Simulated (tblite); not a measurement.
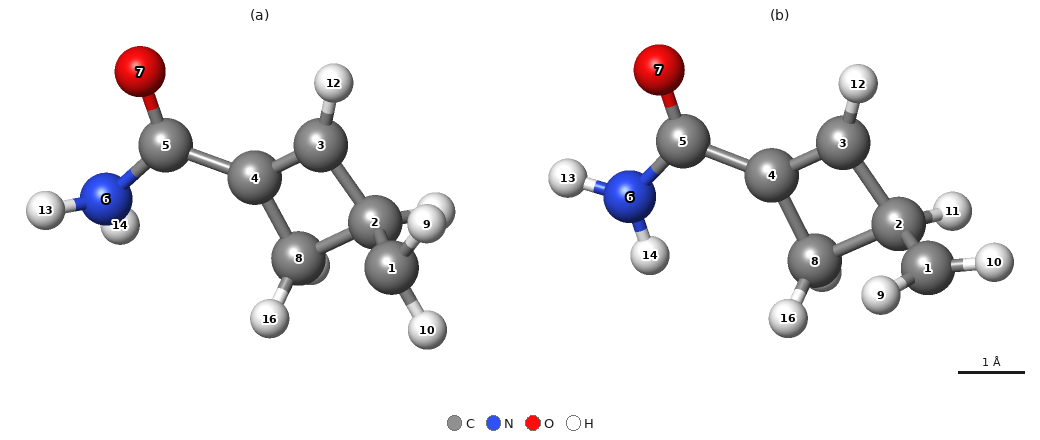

The structure of C₆H₈NO (multiplicity 2) before (left) and after (right) a relaxation, at one scale.

Style: ball-and-stick. Shown at a tilt.

Method: GFN2-xTB geometry optimisation, gas phase (tblite). 

### Summarise the run.

The largest move after the best rigid fit is that of an H atom, 1.50 Å. By element the largest moves are H 1.50 Å, C 0.31 Å, N 0.12 Å, O 0.07 Å. Some distances before and after: C–C 1.479 → 1.563 Å, C–C 1.464 → 1.531 Å, C–C 1.273 → 1.337 Å, C–C 1.448 → 1.510 Å. Bond angles that change, for instance: C–C–H 109.9° → 120.8°, C–C–H 110.8° → 119.7°, H–C–H 112.1° → 118.3°. Among other motions, torsion angles change about C–N by about 55°. The energy falls by 158.6 kJ/mol in 141 geometry steps. Cost: 0.69 s on 1 thread of Arm Neoverse V2 (shared host).
